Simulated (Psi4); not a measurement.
# Run report: C2H3F2N, single-point calculation

- system: C2H3F2N, SMILES N=CC(F)F
- method: TPSSh/6-311+G**, RKS (Psi4 1.11)

The geometry comes from this level: PBE0-D4/def2-TZVP.

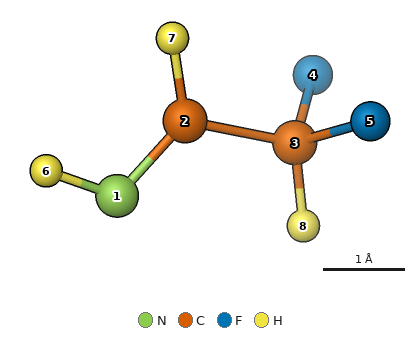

*The structure (ball-and-stick view, seen at a tilt; atoms are numbered from 1 in the order of the input).*

Bond lengths as drawn: C–C 1.50 Å, C–F 1.36 Å, C–H 1.09 to 1.10 Å, C–N 1.26 Å and H–N 1.02 Å.

Input file (job.dat):
```
memory 1.6 GB

molecule {
  0 1
  N     -1.229500     0.897500     0.254300
  C     -0.122600     0.523100    -0.212900
  C      0.420700    -0.818600     0.184300
  F      0.610900    -1.571800    -0.927900
  F      1.633400    -0.654800     0.770100
  H     -1.485900     1.822100    -0.090500
  H      0.510600     1.092100    -0.903800
  H     -0.245200    -1.346800     0.870500
  symmetry c1
}

set basis 6-311+G**
set scf_type df
set guess sad

E, wfn = energy('tpssh', return_wfn=True)
```

Launch command:
```bash
psi4 -i job.dat -o job.out -n 1
```

Log:
```
Psi4 1.11 release

   => Loading Basis Set <=

    Name: 6-311+G**
    Role: ORBITAL
    Keyword: BASIS

         ---------------------------------------------------------
                                   SCF
                              RKS Reference
                        1 Threads,   1525 MiB Core
         ---------------------------------------------------------

  ==> Geometry <==

    Molecular point group: c1
    Full point group: C1

    Geometry (in Angstrom), charge = 0, multiplicity = 1:

       Center              X                  Y                   Z               Mass
    ------------   -----------------  -----------------  -----------------  -----------------
         N           -1.580895940199     1.298652550870     0.253097001712    14.003074004430
         C           -0.473995940199     0.924252550870    -0.214102998288    12.000000000000
         C            0.069304059801    -0.417447449130     0.183097001712    12.000000000000
         F            0.259504059801    -1.170647449130    -0.929102998288    18.998403162730
         F            1.282004059801    -0.253647449130     0.768897001712    18.998403162730
         H           -1.837295940199     2.223252550870    -0.091702998288     1.007825032230
         H            0.159204059801     1.493252550870    -0.905002998288     1.007825032230
         H           -0.596595940199    -0.945647449130     0.869297001712     1.007825032230

  Running in c1 symmetry.

  Rotational constants: A =      0.31259  B =      0.12853  C =      0.10044 [cm^-1]
  Rotational constants: A =   9371.13551  B =   3853.24902  C =   3011.03950 [MHz]
  Nuclear repulsion =  175.605467951606755

  Charge       = 0
  Multiplicity = 1
  Electrons    = 40
  Nalpha       = 20
  Nbeta        = 20

  ==> Algorithm <==

  SCF Algorithm Type is DF.
  DIIS enabled.
  MOM disabled.
  Fractional occupation disabled.
  Guess Type is SAD.
  Energy threshold   = 1.00e-06
  Density threshold  = 1.00e-06
  Integral threshold = 1.00e-12

  ==> Primary Basis <==

  Basis Set: 6-311+G**
    Blend: 6-311+G**
    Number of shells: 62
    Number of basis functions: 128
    Number of Cartesian functions: 133
    Spherical Harmonics?: true
    Max angular momentum: 2

  ==> DFT Potential <==

   => LibXC <=

    Version 7.1.2

   => Composite Functional: TPSSH <=

    TPSSh Hyb-GGA Exchange-Correlation Functional

    Deriv               =              1
    GGA                 =           TRUE
    Meta                =           TRUE

    Exchange Hybrid     =           TRUE
    MP2 Hybrid          =          FALSE

   => Exchange Functionals <=

    0.9000   Tao, Perdew, Staroverov & Scuseria

   => Exact (HF) Exchange <=

    0.1000               HF

   => Correlation Functionals <=

    1.0000   Tao, Perdew, Staroverov & Scuseria

   => LibXC Density Thresholds  <==

    XC_HYB_MGGA_XC_TPSSH:  1.00E-15

   => Molecular Quadrature <=

    Radial Scheme          =       TREUTLER
    Pruning Scheme         =           NONE
    Nuclear Scheme         =       TREUTLER

    Blocking Scheme        =         OCTREE
    BS radius alpha        =              1
    Pruning alpha          =              1
    Radial Points          =             75
    Spherical Points       =            302
    Total Points           =         174090
    Total Blocks           =           1372
    Max Points             =            256
    Max Functions          =            124
    Weights Tolerance      =       1.00E-15

   => Loading Basis Set <=

    Name: (6-311+G** AUX)
    Role: JKFIT
    Keyword: DF_BASIS_SCF

  ==> Integral Setup <==

  DFHelper Memory: AOs need 0.079 GiB; user supplied 0.079 GiB.
  SCF_SUBTYPE=INCORE selected. In-core MEM_DF algorithm will be used.
  Using in-core AOs.

  ==> MemDFJK: Density-Fitted J/K Matrices <==

    J tasked:                   Yes
    K tasked:                   Yes
    wK tasked:                   No
    Memory [MiB]:                80
    Algorithm:                 Core
    Schwarz Cutoff:           1E-12
    Mask sparsity (%):       2.7466
    Fitting Condition:        1E-10

   => Auxiliary Basis Set <=

  Basis Set: (6-311+G** AUX)
    Blend: HEAVY-AUG-CC-PVTZ-JKFIT
    Number of shells: 180
    Number of basis functions: 610
    Number of Cartesian functions: 760
    Spherical Harmonics?: true
    Max angular momentum: 4

  Cached 50.0% of DFT collocation blocks in 0.645 [GiB].

  Minimum eigenvalue in the overlap matrix is 1.2571680873E-04.
  Reciprocal condition number of the overlap matrix is 1.4217840331E-05.
    Using symmetric orthogonalization.

  ==> Pre-Iterations <==

  SCF Guess: Superposition of Atomic Densities via on-the-fly atomic UHF (no occupation information).

   -------------------------
    Irrep   Nso     Nmo
   -------------------------
     A        128     128
   -------------------------
    Total     128     128
   -------------------------

  ==> Iterations <==

                           Total Energy        Delta E     RMS |[F,P]|

   @DF-RKS iter SAD:  -332.02255514307171   -3.32023e+02   0.00000e+00
   @DF-RKS iter   1:  -332.27646023883727   -2.53905e-01   5.93051e-03 DIIS/ADIIS
   @DF-RKS iter   2:  -332.01130045840819    2.65160e-01   7.94628e-03 DIIS/ADIIS
   @DF-RKS iter   3:  -332.49497050101434   -4.83670e-01   2.06893e-03 DIIS/ADIIS
   @DF-RKS iter   4:  -332.52443453985086   -2.94640e-02   6.49888e-04 DIIS/ADIIS
   @DF-RKS iter   5:  -332.52746868096028   -3.03414e-03   1.07752e-04 DIIS/ADIIS
   @DF-RKS iter   6:  -332.52754074351651   -7.20626e-05   3.92009e-05 DIIS
   @DF-RKS iter   7:  -332.52754911120735   -8.36769e-06   1.06252e-05 DIIS
   @DF-RKS iter   8:  -332.52754967909777   -5.67890e-07   3.44970e-06 DIIS
   @DF-RKS iter   9:  -332.52754974446418   -6.53664e-08   3.60967e-07 DIIS
  Energy and wave function converged.

  ==> Post-Iterations <==

   Electrons on quadrature grid:
      Ntotal   =   39.9999848486 ; deviation = -1.515e-05

    Orbital Energies [Eh]
    ---------------------

    Doubly Occupied:

       1A    -24.619981     2A    -24.619959     3A    -14.272682
       4A    -10.284699     5A    -10.187215     6A     -1.248780
       7A     -1.189578     8A     -0.924608     9A     -0.728303
      10A     -0.614359    11A     -0.560637    12A     -0.540160
      13A     -0.497886    14A     -0.494261    15A     -0.417633
      16A     -0.406795    17A     -0.394148    18A     -0.348432
      19A     -0.347474    20A     -0.284143

    Virtual:

      21A     -0.065445    22A     -0.002066    23A      0.023856
      24A      0.033707    25A      0.053884    26A      0.069501
      27A      0.070841    28A      0.084460    29A      0.118866
      30A      0.131877    31A      0.139264    32A      0.147424
      33A      0.147825    34A      0.180073    35A      0.182942
      36A      0.199754    37A      0.225871    38A      0.244627
      39A      0.247748    40A      0.268272    41A      0.283444
      42A      0.306777    43A      0.323642    44A      0.337799
      45A      0.352279    46A      0.367544    47A      0.393002
      48A      0.393630    49A      0.471042    50A      0.528689
      51A      0.537800    52A      0.544023    53A      0.596773
      54A      0.615373    55A      0.651001    56A      0.673899
      57A      0.716686    58A      0.785236    59A      0.802423
      60A      0.826735    61A      0.872124    62A      0.975046
      63A      0.989730    64A      1.116473    65A      1.137622
      66A      1.196969    67A      1.276000    68A      1.324957
      69A      1.346378    70A      1.367949    71A      1.388880
      72A      1.420941    73A      1.422873    74A      1.473530
      75A      1.532750    76A      1.570440    77A      1.609583
      78A      1.621966    79A      1.741216    80A      1.744047
      81A      1.795892    82A      1.850057    83A      1.856917
      84A      1.939395    85A      1.973364    86A      1.989308
      87A      2.054819    88A      2.252702    89A      2.359348
      90A      2.418685    91A      2.486927    92A      2.541621
      93A      2.592155    94A      2.665442    95A      2.751447
      96A      2.800274    97A      2.806298    98A      2.906463
      99A      2.933706   100A      2.968580   101A      3.162860
     102A      3.369392   103A      3.597280   104A      3.686649
     105A      3.751425   106A      3.761805   107A      3.810100
     108A      3.827735   109A      3.886650   110A      3.913926
     111A      4.033505   112A      4.164126   113A      4.243902
     114A      4.361744   115A      4.728448   116A      4.887787
     117A      4.892859   118A      6.307626   119A      6.308510
     120A      6.350027   121A      6.364407   122A      6.546143
     123A      6.717668   124A     23.772061   125A     24.005512
     126A     35.765185   127A     66.964695   128A     67.010952

    Final Occupation by Irrep:
              A
    DOCC [    20 ]
    NA   [    20 ]
    NB   [    20 ]

  @DF-RKS Final Energy:  -332.52754974446418

   => Energetics <=

    Nuclear Repulsion Energy =            175.6054679516067552
    One-Electron Energy =                -805.6569423733119493
    Two-Electron Energy =                 333.5354695035304076
    DFT Exchange-Correlation Energy =     -36.0115448262893949
    Empirical Dispersion Energy =           0.0000000000000000
    VV10 Nonlocal Energy =                  0.0000000000000000
    Total Energy =                       -332.5275497444641815

Computation Completed

Properties will be evaluated at   0.000000,   0.000000,   0.000000 [a0]

Properties computed using the SCF density matrix

 Multipole Moments:

 ------------------------------------------------------------------------------------
     Multipole            Electronic (a.u.)      Nuclear  (a.u.)        Total (a.u.)
 ------------------------------------------------------------------------------------

 L = 1.  Multiply by 2.5417464519 to convert [e a0] to [Debye]
 Dipole X            :          3.3625127           -3.5820469           -0.2195342
 Dipole Y            :         -3.2457804            3.9374372            0.6916568
 Dipole Z            :         -0.2739124            0.0309538           -0.2429586
 Magnitude           :                                                    0.7652537

 ------------------------------------------------------------------------------------

	total time  =         16 seconds =       0.27 minutes

    Psi4 run time: 0:00:15.83
```

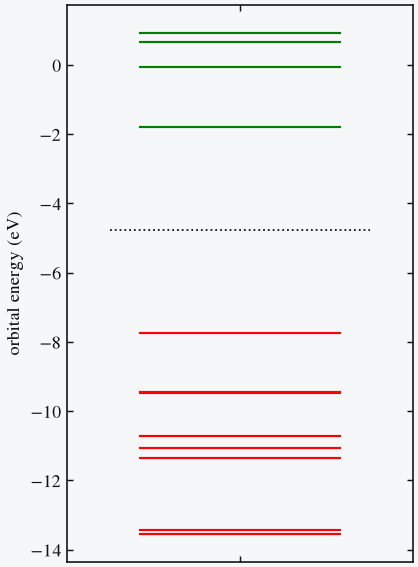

*Orbital energies near the frontier; the dotted line parts filled from empty levels, and levels within 0.02 eV of each other stand side by side.*

Highest filled −7.73 eV, lowest empty −1.78 eV, 5.95 eV apart.

Results in brief:

| quantity | value |
| --- | --- |
| outcome | converged |
| total energy | −332.527550 hartree |
| basis functions | 128 |
| HOMO | −7.73 eV |
| LUMO | −1.78 eV |
| dipole moment | 1.95 D |
| hardware | 1 thread of Intel Xeon (Sapphire Rapids), 16 GiB of memory available, shared host |
| wall time | 17 s |
| peak memory | 0.94 GiB |
